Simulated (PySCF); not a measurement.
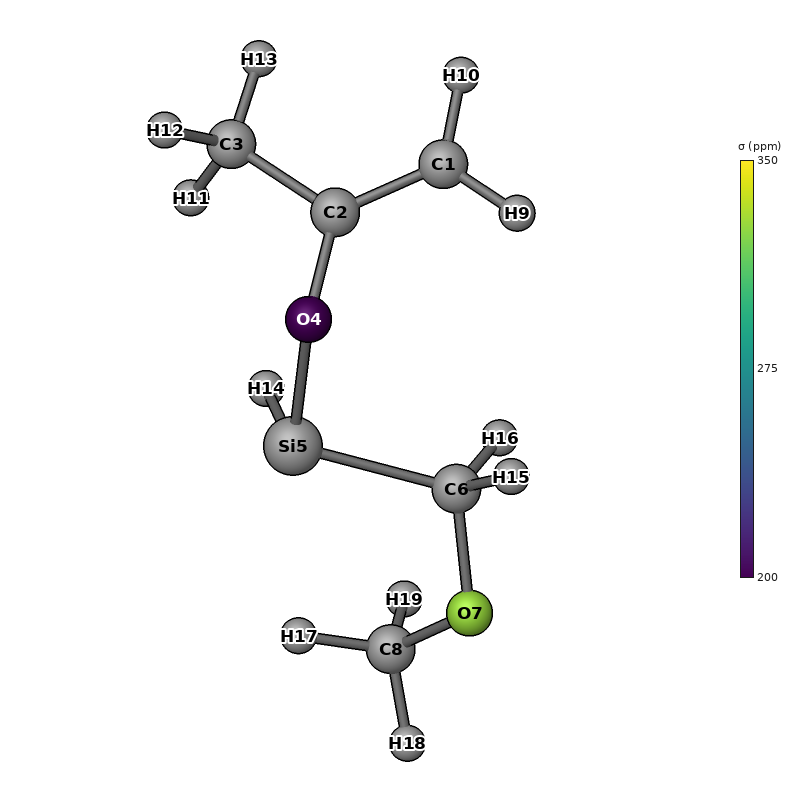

Atoms are coloured by their isotropic NMR shieldings (O only, the others grey). The species has charge −1 and is a spin singlet. The geometry was computed by an optimisation with GFN2-xTB. No frequency run is at hand to confirm it as a minimum. Method: GIAO PBE0/pcSseg-1 NMR shielding, non-relativistic, gas phase (PySCF 2.14.0).

List the isotropic NMR shieldings of the O atoms.

| atom | σ (ppm) |
| --- | --- |
| O4 | 200.2 |
| O7 | 326.7 |

The geometry is semi-empirical. Around Si such bond lengths and angles can be off by a tenth of an ångström or more and by several degrees, and values that hang on the shape move with them.

Time and hardware: the PBE0/pcSseg-1 NMR shielding run behind this (19 atoms in its input) needed 36 s on one thread of AMD EPYC 7R43, with a peak memory of 0.94 GiB. The host was shared, so the time is rough.
